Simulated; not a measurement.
## Work function of Ba(111): what the settings cost and change

Aim: the work function of Ba(111) against thickness and vacuum, with the cost.

Main program and level: unnamed code; plane-wave DFT, PBE, built-in PAW.

### Step 1. The starting structure

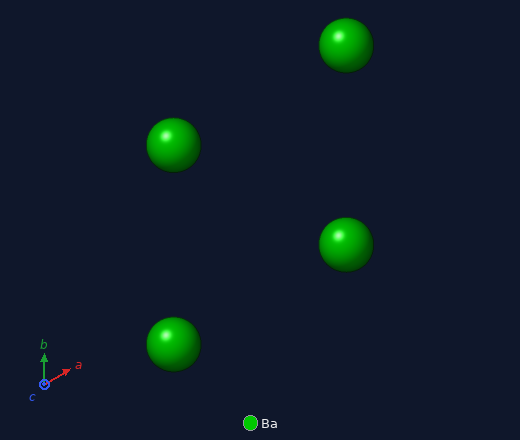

The starting structure, seen from above (barium green). 2×2×1 cells are drawn.

The cell holds 1 atom: 1 Ba. Its edges and angles: a = 7.099 Å, b = 7.099 Å, c = 18.000 Å, α = 90.0°, β = 90.0°, γ = 60.0°. Vacuum lies along c.

As a file:

```cif
data_structure
_symmetry_space_group_name_H-M 'P 1'
_symmetry_Int_Tables_number 1
_cell_length_a 7.0994
_cell_length_b 7.0994
_cell_length_c 18.0000
_cell_angle_alpha 90.000
_cell_angle_beta 90.000
_cell_angle_gamma 60.000
_cell_volume 785.67
loop_
_atom_site_label
_atom_site_type_symbol
_atom_site_fract_x
_atom_site_fract_y
_atom_site_fract_z
_atom_site_occupancy
Ba1 Ba 0.66667 0.66667 0.50000 1
```

### Step 2. A slab with a gap, setting 1 layer

A work function rests on the faint tail of the density, so the SCF threshold is tight. The slab grows from one layer, at fixed mesh and 18 Å of vacuum; then the vacuum is varied on one slab. Setting: 1 layer. This slab comes out with a gap on the mesh, so it has no work function in the usual sense and stays out of the series.

The input, input.yaml:

```yaml
crystal:
  lattice:
    - [7.0993520831, 0.0, 0.0]
    - [3.5496760416, 6.1482192544, 0.0]
    - [0.0, 0.0, 18.0]
  atoms:
    - { symbol: Ba, position: [0.6666666667, 0.6666666667, 0.5] }
kpoints:
  mp_grid: { grid: [7, 7, 1] }
hamiltonian:
  xc: pbe
scf:
  occupations: { method: fermi_dirac, width: 0.1 }
  convergence: { dr2_threshold: 1.0e-09 }
efield:
  axis: 3
  dipole_correction: true
  ramp_position: 0.97
  ramp_width: 0.06
output:
  write_potential: true
  write_density: true
  volumetric_format: npy
  elf: true
```

Command:

```sh
$ dft run input.yaml --threads 2 --pin off --max-ram 3072MiB --backend cpu --events-out ev --progress --plain --runs-dir out
```

Numbers of over 12 decimals in the logs are rounded to 6 here.

Log:

```text
Engine: dft, aarch64-unknown-linux-gnu
Pseudopotentials: kind: paw
Pseudopotential: Ba, paw, valence charge 10, recommended cutoff 420 eV (normal), Ba.paw
Functional definition: PBE
  parameter kappa = 0.804
  parameter beta = 0.066725
  exchange = pbe_x(kappa = kappa, mu = beta*pi^2/3)
  correlation = pbe_c(beta = beta)
Crystal: 1 atoms, lattice volume = 785.671 Å³
Basis set: ecut = 420 eV, 15403 PW (Γ)
Bands: 9, of which v1, the nominal top of the filled ones, is band 5 counted from 1 (4 counted from 0)
Symmetry: 12 space group operations
k-points: 8 of 49
Non-local potential: Ba, projectors of the file, l = 0: 3, l = 1: 2, l = 2: 2, l = 3: 2
PAW form: soft (Blöchl's): semilocal exchange-correlation on the pseudo side does not see the compensation charge
PAW one-centre angular grid: Ba, 194 points (default); XC on 64 Gauss nodes
Initial density: superposition of atomic densities (neutral atoms: chi_scale 0, normalization atom), corrected by the library's trained network
Initial wavefunctions: pseudopotential atomic-orbital guess
Functional: x = pbe(κ = 0.804, μ = 0.219515), c = pbe(β = 0.066725)
SCF iter   1: F=—  HF=-5947.806500 eV  |F-HF|=—  |Δ(HF+E_count)|=         —  Δρ=5.08e-4  dr2=1.56e-2  ethr=1.77e-3  p=-0.000 e·Å  D=-4.59e-16 V/Å  ΔV_dip=0.00 eV  dr2_dipole=3.56e-10  V_vac-E_F(+/−)=2.87/2.87 eV  ⟨swp⟩=9.9  Hψ=1888  notcnv=0
efield: sawtooth ramp at fractional position 0.9700 (set: `efield.ramp_position`, or a place that a band, a saddle search or an elastic batch's reference lends), width 0.0600; the density the first Hamiltonian is built on has a dipole p = -0.000 e·Å; the dipole correction subtracts the counter field D = -4.59e-16 V/Å, which shifts the + side's vacuum level by +0.00 eV against the − side's; the planar-averaged density in the ramp window peaks in size at 8.9e-7 e/Å³
automatic band count: the SCF goes on with 13 bands, as 9 were too few: the levels above may hold too much charge
preconditioner: auto → LDOS  [insulator: Δε(μ)=0.710 eV  Ē_g=1.657 eV  σ=0.100 eV  W_gap=0.93  n_scr=36 (ndim 8)  ℏωp=1.9 eV  f_vac=0.601  D(μ)=0.56/eV (n_scr^D=2)  ε∞_Penn≈2.3  β→1.0]
SCF iter   2: F=—  HF=-5947.811838 eV  |F-HF|=—  |Δ(HF+E_count)|=   5.34e-3  Δρ=1.92e-4  dr2=5.74e-4  ethr=1.56e-4  p=0.000 e·Å  D=4.37e-6 V/Å  ΔV_dip=-0.00 eV  dr2_dipole=8.71e-9  V_vac-E_F(+/−)=2.69/2.69 eV  ⟨swp⟩=2.4  Hψ=215  notcnv=0
SCF iter   3: F=—  HF=-5947.812513 eV  |F-HF|=—  |Δ(HF+E_count)|=   6.75e-4  Δρ=5.47e-5  dr2=7.70e-5  ethr=5.74e-6  p=-0.000 e·Å  D=-2.39e-5 V/Å  ΔV_dip=0.00 eV  dr2_dipole=3.20e-8  V_vac-E_F(+/−)=2.70/2.70 eV  ⟨swp⟩=2.6  Hψ=162  notcnv=0
SCF iter   4: F=—  HF=-5947.812589 eV  |F-HF|=—  |Δ(HF+E_count)|=   7.60e-5  Δρ=1.49e-5  dr2=4.64e-6  ethr=7.70e-7  p=0.000 e·Å  D=5.51e-5 V/Å  ΔV_dip=-0.00 eV  dr2_dipole=1.48e-7  V_vac-E_F(+/−)=2.70/2.70 eV  ⟨swp⟩=3.0  Hψ=186  notcnv=0
SCF iter   5: F=—  HF=-5947.812587 eV  |F-HF|=—  |Δ(HF+E_count)|=   2.17e-6  Δρ=3.92e-6  dr2=5.81e-7  ethr=4.64e-8  p=-0.000 e·Å  D=-5.68e-5 V/Å  ΔV_dip=0.00 eV  dr2_dipole=1.48e-7  V_vac-E_F(+/−)=2.70/2.70 eV  ⟨swp⟩=2.6  Hψ=175  notcnv=0
SCF iter   6: F=—  HF=-5947.812590 eV  |F-HF|=—  |Δ(HF+E_count)|=   3.30e-6  Δρ=1.20e-6  dr2=3.91e-8  ethr=5.81e-9  p=0.000 e·Å  D=1.38e-5 V/Å  ΔV_dip=-0.00 eV  dr2_dipole=8.71e-9  V_vac-E_F(+/−)=2.70/2.70 eV  ⟨swp⟩=2.0  Hψ=167  notcnv=0
SCF iter   7: F=—  HF=-5947.812590 eV  |F-HF|=—  |Δ(HF+E_count)|=  6.53e-10  Δρ=2.95e-7  dr2=1.84e-9  ethr=3.91e-10  p=0.000 e·Å  D=1.87e-6 V/Å  ΔV_dip=-0.00 eV  dr2_dipole=1.68e-10  V_vac-E_F(+/−)=2.70/2.70 eV  ⟨swp⟩=2.0  Hψ=153  notcnv=0
SCF iter   8: F=-5947.812590 eV  HF=-5947.812590 eV  |F-HF|=2.91e-11  |Δ(HF+E_count)|=   1.06e-9  Δρ=5.73e-8  dr2=7.33e-11  ethr=1.00e-11  p=0.000 e·Å  D=2.69e-7 V/Å  ΔV_dip=-0.00 eV  dr2_dipole=2.32e-12  V_vac-E_F(+/−)=2.70/2.70 eV  ⟨swp⟩=4.8  Hψ=331  notcnv=0
SCF 1 converged in 8 iterations: F = -5947.812590 eV  dr2 = 7.33e-11
  greatest PAW one-centre occupation: 0.963 electrons in one spin orbital (limit 2), on the Ba atom at site 0 (counted from 0), in its partial waves of l = 0
WARN: The output density's exchange-correlation potential varies sharply where the density is thin. Do not read a vacuum level from v_tot or v_xc, or from such a field of the output density. On a cell that repeats whose density bears no net charge and no dipole along the vacuum's axis use v_es (v_loc + v_h of the components); under efield.dipole_correction with no amplitude use v_es + v_field, which holds any externa [...]
SCF converged after 8 iterations
Free energy (F): -5947.812590 eV
Harris-Foulkes:  -5947.812590 eV  (|F-HF|=2.91e-11)
Internal energy: -5947.780846 eV  (E = F + TS)
E sigma→0 (E₀):  -5947.796718 eV
Entropy (-TS):   -0.031744 eV (-31.744 meV/atom)
Fermi energy:    -1.838433 eV
Dipole field:    D = -0.000001 V/Å  (p = -0.000003 e·Å, saw-weighted, corrected)
Work function:   Φ+ = 2.7017 eV   Φ− = 2.7017 eV
Levels:          The Fermi level and band energies are counted from a zero that moves with the ramp; work functions are not
--- Per-component energies (eV) ---
  E_band       = -177.900722
  E_kinetic    = 161.302760
  E_local      = -1090.280387  (includes V_loc(G=0)·N_el)
  E_nonlocal   = 56.943731
  E_hartree    = 429.252434
  E_xc         = -162.895141
  E_vxc        = -128.642736  (∫ρ·V_xc dr)
  E_paw        = -5225.723562  (= ΣΔE_a)
  E_vpaw       = -35.728921  (= ΣTr[D̂ρ^β])
  E_aug_tail   = -0.000002  (compensation charges beyond the density's cutoff)
  E_efield     = 0.000000  (sawtooth field / dipole correction)
  E_vefield    = 0.000000  (∫n·V_field dr)
  E_ewald      = -116.380681
  E_smearing   = -0.031744  (= −TS)
  E_closure    = 0.000000  (closes the sum)
  Σ components = -5947.812590   (vs F -5947.812590, Δ=0.00e0)
--- Band table (eV; the first three rows and the last of 8) ---
  k-point 0: bands = [... 1 lower, -17.9231, -17.8897, -17.8897, -2.8929, -1.2958, -1.2106, -1.2106, -1.0343, ... 4 higher]
  k-point 1: bands = [... 1 lower, -17.9230, -17.8899, -17.8898, -2.8071, -1.2841, -1.2486, -1.1605, -1.1382, ... 4 higher]
  k-point 2: bands = [... 1 lower, -17.9230, -17.8903, -17.8899, -2.5693, -1.3324, -1.2477, -1.2450, -1.0679, ... 4 higher]
  k-point 7: bands = [... 1 lower, -17.9230, -17.8904, -17.8902, -2.1061, -1.3982, -1.3185, -1.2583, -1.1810, ... 4 higher]
```

The job ended after 15 s (2 threads of Arm Neoverse N1, shared host; peak memory 0.64 GiB).

Numbers from this step:

- energy at zero smearing: -5947.7967 eV

Running mean over 1.449 Å of the planar mean; the ramp of the sawtooth is left out. Electron's electrostatic potential energy less the Fermi level against z:

```
z (Å)  electron's electrostatic potential energy less the Fermi level (eV)
    3                                                                 2.70
    4                                                                 2.70
    5                                                                 2.68
    6                                                                 2.58
    7                                                                 2.09
    8                                                                0.105
    9                                                                -1.94
   10                                                                0.105
   11                                                                 2.09
   12                                                                 2.58
   13                                                                 2.68
   14                                                                 2.70
   15                                                                 2.70
```

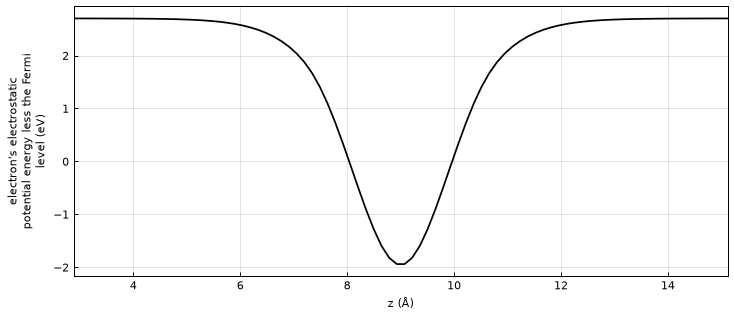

Electron's electrostatic potential energy less the Fermi level, plotted against z.

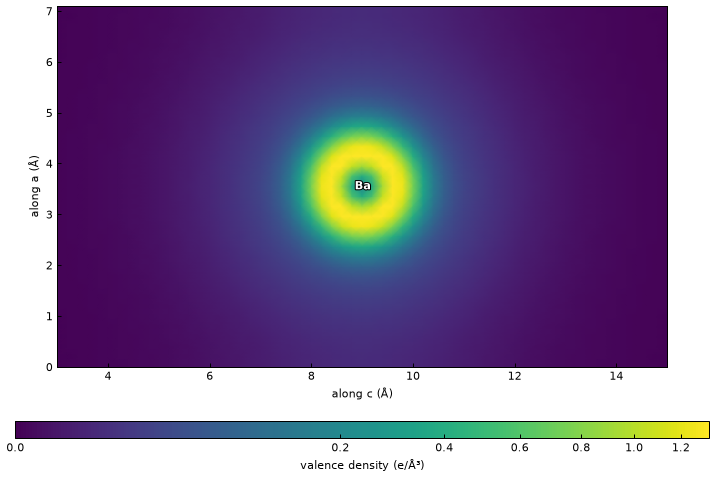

Valence density in the ca plane at fractional y = 0.667, with atoms of Ba within 0.2 Å of it. It is the smooth field of the valence electrons, not physical close to the nuclei. The colour scale is stretched toward low values. The far vacuum is left out of the map.

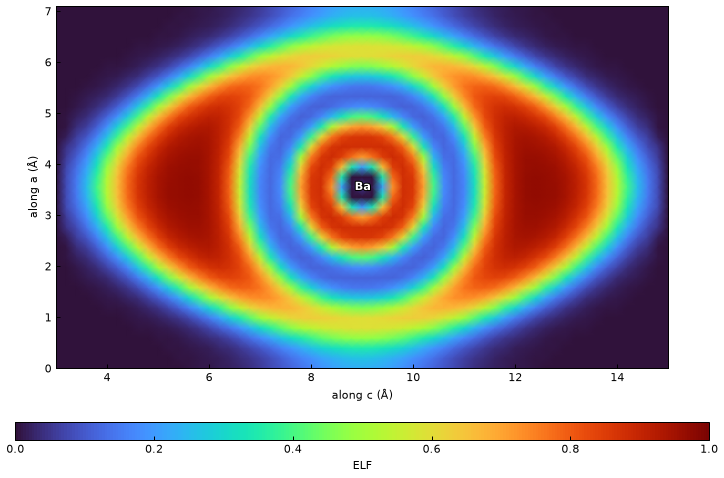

ELF in the ca plane at fractional y = 0.667, with atoms of Ba within 0.2 Å of it. It is the smooth field of the valence electrons, not physical close to the nuclei. The far vacuum is left out of the map.

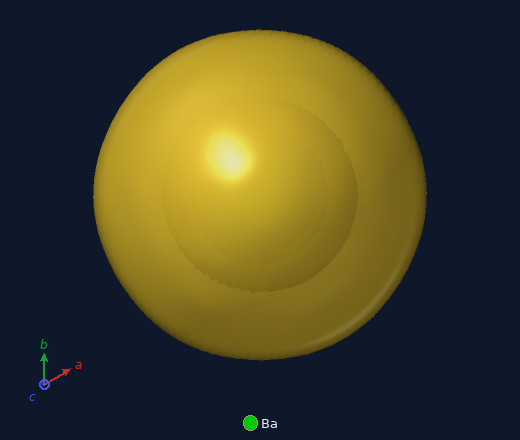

Surface of ELF = 0.85.

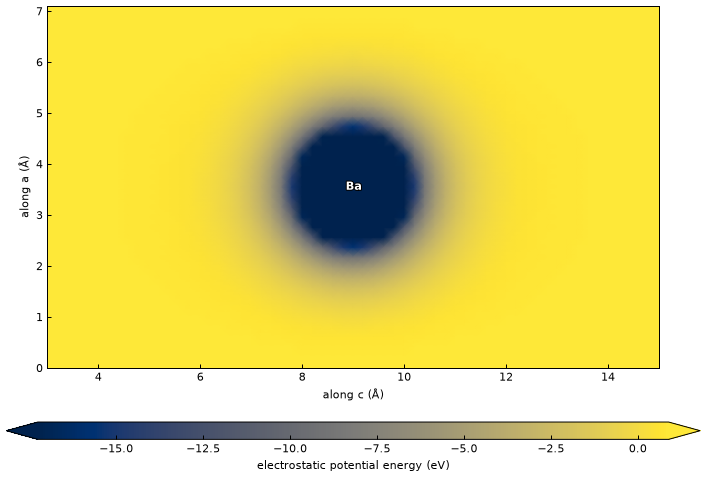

Electrostatic potential energy in the ca plane at fractional y = 0.667, with atoms of Ba within 0.2 Å of it. With pseudopotentials it is smooth inside the atoms' cores, unlike the true potential. The far vacuum is left out of the map.

The gap is 0.71 eV.

### Step 3. Run, 2 atoms

System of this step: Ba(111). The cell holds 2 atoms: 2 Ba. Cell: a = 7.099 Å, b = 7.099 Å, c = 19.449 Å, α = 90.0°, β = 90.0°, γ = 60.0°. Vacuum lies along c.

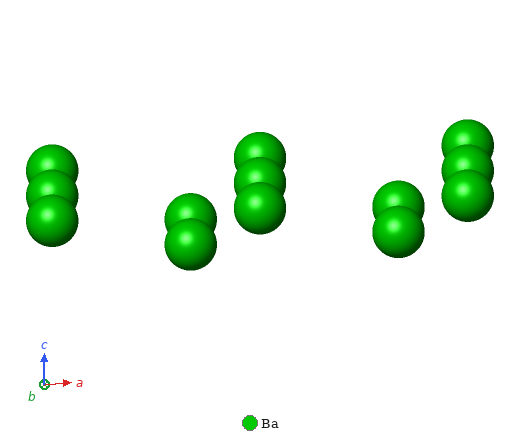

The cell of this step (barium green). 2×2×1 cells are drawn. Some periodic images of atoms are drawn too.

input.yaml, the sections that differ from step 2:

```yaml
crystal:
  lattice:
    - [7.0993520831, 0.0, 0.0]
    - [3.5496760416, 6.1482192544, 0.0]
    - [0.0, 0.0, 19.4491491757]
  atoms:
    - { symbol: Ba, position: [0.6666666667, 0.6666666667, 0.4627451781] }
    - { symbol: Ba, position: [0.0, 0.0, 0.5372548219] }
output:
  write_potential: true
  write_density: true
  volumetric_format: npy
# kpoints, hamiltonian, scf, efield: as in step 2
```

Log:

```text
[...]
Crystal: 2 atoms, lattice volume = 848.924 Å³
Basis set: ecut = 420 eV, 16691 PW (Γ)
Bands: 14, of which v1, the nominal top of the filled ones, is band 10 counted from 1 (9 counted from 0)
Symmetry: 6 space group operations
k-points: 8 of 49 (time reversal used)
[...]
SCF iter   1: F=—  HF=-11896.647705 eV  |F-HF|=—  |Δ(HF+E_count)|=         —  Δρ=8.10e-4  dr2=2.91e-2  ethr=1.77e-3  p=0.000 e·Å  D=1.62e-14 V/Å  ΔV_dip=-0.00 eV  dr2_dipole=8.31e-11  V_vac-E_F(+/−)=2.34/2.34 eV  ⟨swp⟩=13.4  Hψ=2614  notcnv=0
[...]
SCF iter   9: F=-11896.657145 eV  HF=-11896.657145 eV  |F-HF|=8.59e-10  |Δ(HF+E_count)|=   5.13e-9  Δρ=2.06e-7  dr2=7.43e-10  ethr=5.00e-12  p=-0.000 e·Å  D=-7.14e-8 V/Å  ΔV_dip=0.00 eV  dr2_dipole=3.25e-13  V_vac-E_F(+/−)=2.35/2.35 eV  ⟨swp⟩=3.0  Hψ=618  notcnv=0
SCF 1 converged in 9 iterations: F = -11896.657145 eV  dr2 = 7.43e-10
[...]
SCF converged after 9 iterations
Free energy (F): -11896.657145 eV
[...]
Internal energy: -11896.394843 eV  (E = F + TS)
E sigma→0 (E₀):  -11896.525994 eV
Entropy (-TS):   -0.262302 eV (-131.151 meV/atom)
Fermi energy:    -1.000081 eV
Dipole field:    D = -0.000000 V/Å  (p = -0.000002 e·Å, saw-weighted, corrected)
Work function:   Φ+ = 2.3478 eV   Φ− = 2.3478 eV
[...]
--- Band table (eV; the first three rows and the last of 8) ---
  k-point 0: bands = [... 6 lower, -16.0337, -16.0337, -2.7512, -0.8302, -0.6706, -0.6706, -0.5841, -0.5841, ... 4 higher]
  k-point 1: bands = [... 6 lower, -16.0377, -16.0307, -2.6527, -0.8843, -0.7557, -0.6758, -0.5198, -0.4860, ... 4 higher]
  k-point 2: bands = [... 6 lower, -16.0482, -16.0241, -2.3740, -0.9596, -0.8720, -0.6204, -0.6157, -0.3160, ... 4 higher]
  k-point 7: bands = [... 6 lower, -16.0829, -16.0124, -1.7606, -1.3325, -1.0135, -0.6685, -0.5931, -0.4279, ... 4 higher]
```

Run time: 22 s. Hardware: 2 threads; peak memory 0.71 GiB.

Numbers from this step:

- energy at zero smearing: -11896.5260 eV
- work function, upper face: 2.348 eV

The work function of the upper face is 2.35 eV.

### Step 4. Run, 3 atoms

System of this step: Ba(111). The cell holds 3 atoms: 3 Ba. Cell: a = 7.099 Å, b = 7.099 Å, c = 20.898 Å, α = 90.0°, β = 90.0°, γ = 60.0°. Vacuum lies along c.

input.yaml, the sections that differ from step 3:

```yaml
crystal:
  lattice:
    - [7.0993520831, 0.0, 0.0]
    - [3.5496760416, 6.1482192544, 0.0]
    - [0.0, 0.0, 20.8982983513]
  atoms:
    - { symbol: Ba, position: [0.3333333333, 0.3333333333, 0.4306570731] }
    - { symbol: Ba, position: [0.6666666667, 0.6666666667, 0.5] }
    - { symbol: Ba, position: [0.0, 0.0, 0.5693429269] }
# kpoints, hamiltonian, scf, efield, output: as in step 3
```

Log:

```text
[...]
Crystal: 3 atoms, lattice volume = 912.177 Å³
Basis set: ecut = 420 eV, 17775 PW (Γ)
Bands: 19, of which v1, the nominal top of the filled ones, is band 15 counted from 1 (14 counted from 0)
Symmetry: 6 space group operations
k-points: 8 of 49 (time reversal used)
[...]
k-point 1: bands = [... 11 lower, -15.0810, -2.5028, -0.9167, -0.5862, -0.4781, -0.1310, 0.0466, 0.0741, ... 4 higher]
  k-point 2: bands = [... 11 lower, -15.0763, -2.1922, -0.9140, -0.6642, -0.4694, -0.2902, -0.0311, 0.0444, ... 4 higher]
  k-point 7: bands = [... 11 lower, -15.0810, -1.4957, -1.0923, -1.0310, -0.4581, -0.2262, -0.1713, 0.1497, ... 4 higher]
[key lines of the parts left out:]
SCF converged after 10 iterations
Free energy (F): -17846.338015 eV
Fermi energy:    -0.614686 eV
Dipole field:    D = 0.000000 V/Å  (p = 0.000001 e·Å, saw-weighted, corrected)
Work function:   Φ+ = 2.4347 eV   Φ− = 2.4347 eV
```

The job ended after 30 s (2 threads; peak memory 0.79 GiB; 57 s of CPU time).

The work function is 2.435 eV, +0.087 eV from the run “2 layers”, at 1.4 times its CPU time.

### Step 5. A slab with a gap, 4 atoms

System of this step: Ba(111). The cell holds 4 atoms: 4 Ba. Its edges and angles: a = 7.099 Å, b = 7.099 Å, c = 22.347 Å, α = 90.0°, β = 90.0°, γ = 60.0°. Vacuum lies along c.

Setting: 4 layers. This slab comes out with a gap on the mesh, so it has no work function in the usual sense and stays out of the series.

input.yaml, the sections that differ from step 4:

```yaml
crystal:
  lattice:
    - [7.0993520831, 0.0, 0.0]
    - [3.5496760416, 6.1482192544, 0.0]
    - [0.0, 0.0, 22.347447527]
  atoms:
    - { symbol: Ba, position: [0.0, 0.0, 0.4027305574] }
    - { symbol: Ba, position: [0.3333333333, 0.3333333333, 0.4675768525] }
    - { symbol: Ba, position: [0.6666666667, 0.6666666667, 0.5324231475] }
    - { symbol: Ba, position: [0.0, 0.0, 0.5972694426] }
# kpoints, hamiltonian, scf, efield, output: as in step 4
```

Log:

```text
[...]
Crystal: 4 atoms, lattice volume = 975.430 Å³
Basis set: ecut = 420 eV, 19029 PW (Γ)
Bands: 24, of which v1, the nominal top of the filled ones, is band 20 counted from 1 (19 counted from 0)
Symmetry: 6 space group operations
k-points: 8 of 49 (time reversal used)
[...]
k-point 1: bands = [... 16 lower, -2.2258, -0.9217, -0.3362, -0.2194, 0.0785, 0.2731, 0.4018, 0.4311, ... 4 higher]
  k-point 2: bands = [... 16 lower, -1.9056, -0.7874, -0.4899, -0.1311, -0.0406, 0.0310, 0.3749, 0.4777, ... 4 higher]
  k-point 7: bands = [... 16 lower, -1.2069, -0.8249, -0.7185, -0.3551, 0.0237, 0.0358, 0.3997, 0.4402, ... 4 higher]
[key lines of the parts left out:]
SCF converged after 9 iterations
Free energy (F): -23796.108073 eV
Fermi energy:    -0.140672 eV
Dipole field:    D = -0.000000 V/Å  (p = -0.000000 e·Å, saw-weighted, corrected)
Work function:   Φ+ = 2.3615 eV   Φ− = 2.3615 eV
```

The job ended after 40 s (2 threads; peak memory 0.9 GiB).

Numbers from this step:

| Property | Result |
| --- | --- |
| energy at zero smearing | -23795.9707 eV |

The gap is 0.08 eV.

### Step 6. Slab, 5 atoms

System of this step: Ba(111). The cell holds 5 atoms: 5 Ba. Its edges and angles: a = 7.099 Å, b = 7.099 Å, c = 23.797 Å, α = 90.0°, β = 90.0°, γ = 60.0°. Vacuum lies along c.

input.yaml, the sections that differ from step 5:

```yaml
crystal:
  lattice:
    - [7.0993520831, 0.0, 0.0]
    - [3.5496760416, 6.1482192544, 0.0]
    - [0.0, 0.0, 23.7965967027]
  atoms:
    - { symbol: Ba, position: [0.6666666667, 0.6666666667, 0.3782053422] }
    - { symbol: Ba, position: [0.0, 0.0, 0.4391026711] }
    - { symbol: Ba, position: [0.3333333333, 0.3333333333, 0.5] }
    - { symbol: Ba, position: [0.6666666667, 0.6666666667, 0.5608973289] }
    - { symbol: Ba, position: [0.0, 0.0, 0.6217946578] }
# kpoints, hamiltonian, scf, efield, output: as in step 5
```

Log:

```text
[...]
Crystal: 5 atoms, lattice volume = 1038.683 Å³
Basis set: ecut = 420 eV, 20365 PW (Γ)
Bands: 30, of which v1, the nominal top of the filled ones, is band 25 counted from 1 (24 counted from 0)
Symmetry: 6 space group operations
k-points: 8 of 49 (time reversal used)
[...]
k-point 0: bands = [... 21 lower, -1.0382, -0.0362, -0.0362, 0.1792, 0.5984, 0.5984, 0.6071, 0.8208, ... 6 higher]
  k-point 1: bands = [... 21 lower, -0.9663, -0.0592, 0.0323, 0.1122, 0.3961, 0.5735, 0.6087, 0.7012, ... 6 higher]
  k-point 2: bands = [... 21 lower, -0.7662, -0.1987, -0.0656, 0.1456, 0.2249, 0.4355, 0.6571, 0.6625, ... 6 higher]
  k-point 7: bands = [... 21 lower, -0.5768, -0.4830, -0.3031, 0.0122, 0.2864, 0.4021, 0.6374, 0.7473, ... 6 higher]
[key lines of the parts left out:]
SCF converged after 10 iterations
Free energy (F): -29745.650075 eV
Fermi energy:    0.195371 eV
Dipole field:    D = 0.000000 V/Å  (p = 0.000000 e·Å, saw-weighted, corrected)
Work function:   Φ+ = 2.4098 eV   Φ− = 2.4098 eV
```

Run time: 53 s. Hardware: 2 threads; peak memory 1 GiB.

The work function of the upper face is 2.41 eV.

(Continued in part 2 of 3.)

[Logs are printed without paths, hosts, clocks, repeated set-up lines and the standing remarks that a program may print on its own settings, such as how far it seeks lower states.]

[Hosts, paths, dates, database ids (printed as entryN), source tags and the programs' standing remarks are cut or masked in the printed files.]

[Maps of the electrostatic potential energy from the program leave out the sawtooth potential of an applied field or a dipole correction, so their vacuum need not be flat; planar profiles and work functions include it.]
